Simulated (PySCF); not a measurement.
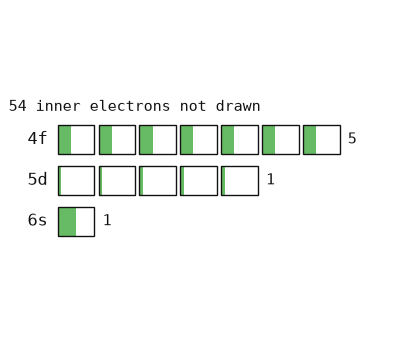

Figure 1. The outer shells of the nominal configuration: a box for each of the 2l + 1 orbitals, shaded by the share of the shell that is filled, with the electron count at the right.

**Atomic calculation, with input and output: Sm⁺**

System: Sm⁺, configuration 1s2 2s2 2p6 3s2 3p6 3d10 4s2 4p6 4d10 4f5 5s2 5p6 5d1 6s1, multiplicity 8.
Method: unrestricted HF, x2c-TZVPPall plus 1 even-tempered diffuse shell per l, spin-free X2C-1e, Gaussian nucleus (PySCF).

**The input**
```python
from pyscf import gto, scf, dft, mp, cc
import basis_set_exchange as bse
mol = gto.M(atom="Sm 0 0 0", charge=1, spin=7, symmetry="D2h",
            basis=gto.basis.parse(bse.get_basis("x2c-TZVPPall", elements=["Sm"], fmt="nwchem", augment_diffuse=1)),
            nucmod="G")
mf = scf.UHF(mol).sfx2c1e()
mf.irrep_nelec = {'Ag': (10, 9), 'B1g': (2, 2), 'B2g': (2, 2), 'B3g': (3, 2), 'Au': (1, 0), 'B1u': (5, 4), 'B2u': (6, 4), 'B3u': (5, 4)}
mf.kernel()
```

The script is an equivalent of what the driver set up; the driver started from orbitals of its own, so the log can be shorter than this script's would be, and it computed the properties (radii, ⟨L²⟩, response) afterwards. It held the occupations shell by shell, which the script's counts by irreducible representation don't always enforce.

**Output (extracts)**
```
damping factor = 0
level_shift factor = 0
DIIS = <class 'pyscf.scf.diis.CDIIS'>
diis_start_cycle = 1
diis_space = 10
diis_damp = 0
SCF conv_tol = 1e-09
SCF conv_tol_grad = None
number electrons alpha = 34  beta = 27
cycle= 1 E= -10422.5117902652  delta_E= -0.00972  |g|= 0.0341  |ddm|= 0.0656
cycle= 2 E= -10422.5121751822  delta_E= -0.000385  |g|= 0.00869  |ddm|= 0.0188
cycle= 3 E= -10422.5122480019  delta_E= -7.28e-05  |g|= 0.00374  |ddm|= 0.0125
cycle= 4 E= -10422.5122703125  delta_E= -2.23e-05  |g|= 0.00267  |ddm|= 0.00809
cycle= 5 E= -10422.5122864334  delta_E= -1.61e-05  |g|= 0.00205  |ddm|= 0.00746
cycle= 6 E= -10422.5123121829  delta_E= -2.57e-05  |g|= 0.00176  |ddm|= 0.0135
cycle= 7 E= -10422.5123724499  delta_E= -6.03e-05  |g|= 0.000868  |ddm|= 0.0459
cycle= 8 E= -10422.5123897251  delta_E= -1.73e-05  |g|= 0.000314  |ddm|= 0.0307
cycle= 9 E= -10422.5123911355  delta_E= -1.41e-06  |g|= 0.00022  |ddm|= 0.00597
cycle= 10 E= -10422.5123915761  delta_E= -4.41e-07  |g|= 0.000203  |ddm|= 0.00216
cycle= 11 E= -10422.5123924037  delta_E= -8.28e-07  |g|= 0.000166  |ddm|= 0.00456
cycle= 12 E= -10422.5123931498  delta_E= -7.46e-07  |g|= 0.00013  |ddm|= 0.00636
cycle= 13 E= -10422.5123933192  delta_E= -1.69e-07  |g|= 0.000122  |ddm|= 0.00222
cycle= 14 E= -10422.5123934463  delta_E= -1.27e-07  |g|= 0.000118  |ddm|= 0.00136
cycle= 15 E= -10422.5123935631  delta_E= -1.17e-07  |g|= 0.000116  |ddm|= 0.00108
cycle= 16 E= -10422.5123936399  delta_E= -7.68e-08  |g|= 0.000116  |ddm|= 0.00054
cycle= 17 E= -10422.5123935873  delta_E= 5.26e-08  |g|= 0.000115  |ddm|= 0.00033
cycle= 18 E= -10422.5123935508  delta_E= 3.65e-08  |g|= 0.000114  |ddm|= 0.000152
cycle= 19 E= -10422.5123930401  delta_E= 5.11e-07  |g|= 0.000105  |ddm|= 0.00222
cycle= 20 E= -10422.512390847  delta_E= 2.19e-06  |g|= 0.000118  |ddm|= 0.0144
cycle= 21 E= -10422.5123908495  delta_E= -2.46e-09  |g|= 9.16e-05  |ddm|= 0.000653
cycle= 22 E= -10422.5123906478  delta_E= 2.02e-07  |g|= 3.81e-05  |ddm|= 0.00311
cycle= 23 E= -10422.512390544  delta_E= 1.04e-07  |g|= 2.72e-05  |ddm|= 0.0044
cycle= 24 E= -10422.5123905454  delta_E= -1.34e-09  |g|= 2.04e-05  |ddm|= 0.000301
cycle= 25 E= -10422.5123905455  delta_E= -7.28e-11  |g|= 7.69e-06  |ddm|= 0.00023
converged SCF energy = -10422.5123905455  <S^2> = 15.755099  2S+1 = 8.0012747
```

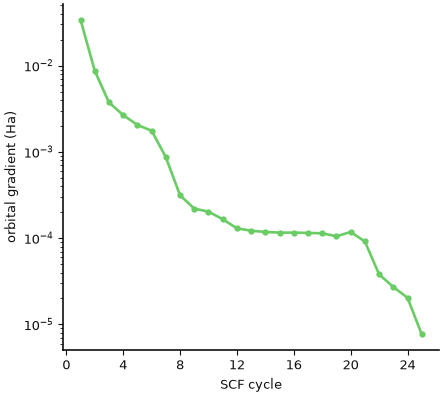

Figure 2. Convergence: orbital gradient against the SCF cycle. The residual lingers near 1.2 × 10⁻⁴ from about step 8 to 21 before it falls again. It goes from 0.034 to 7.7×10⁻⁶ in 25 steps.

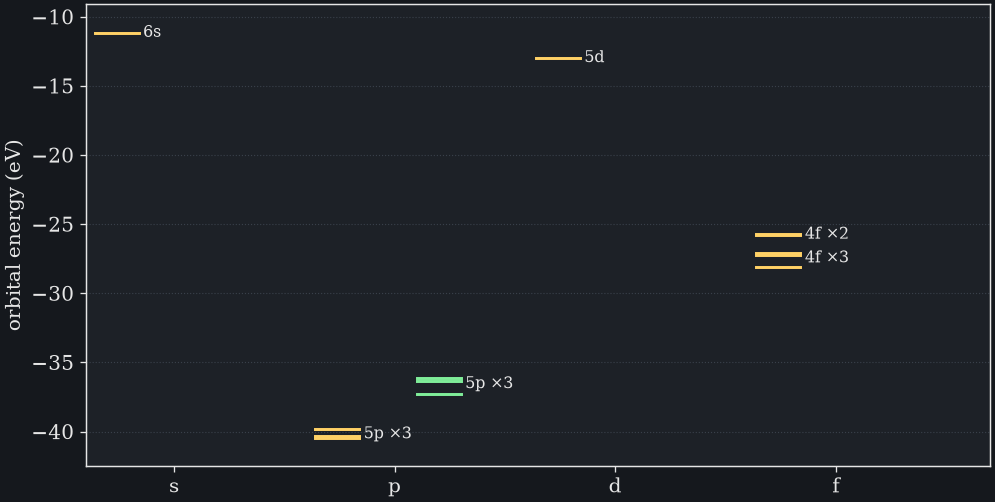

Figure 3. Orbital energies of the mean field, from the top down to −40.4 eV, by angular momentum, α spin at the left of each column and β at the right; ×n counts the orbitals under one label. The highest filled orbital is 6s α at −11.2 eV, the lowest empty one s β at −4.69 eV.

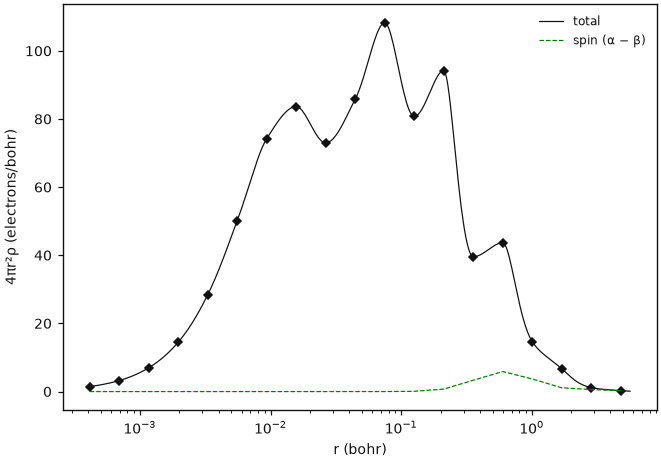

Figure 4. Spherically averaged radial density 4πr²ρ of the mean field and its spin part; markers are the stored points, which are sparse, and the line is a monotone interpolation between them. The largest stored value is 108 electrons/bohr at r = 0.075 bohr. Root-mean-square radii of the shells: 4d 0.721, 4f 0.989, 5s 1.50, 5p 1.74, 5d 2.76, 6s 4.13 bohr.

**Summary**

- outcome: converged
- total energy: −10422.5124 hartree
- ⟨S²⟩: 15.755
- ⟨L²⟩: 30.09
- SCF iterations: 25
- hardware: 1 CPU thread, shared host
- CPU time: 13 s (integrals apart)

**Remarks**

Radii and densities are those of the two-component orbitals, without the picture-change correction, so the innermost s shells come out slightly too small (about 1 % for 1s near Z = 40, more for heavier atoms). This is not the ground configuration of the species. ⟨L²⟩ departs from that of the intended term, so the determinant mixes terms.
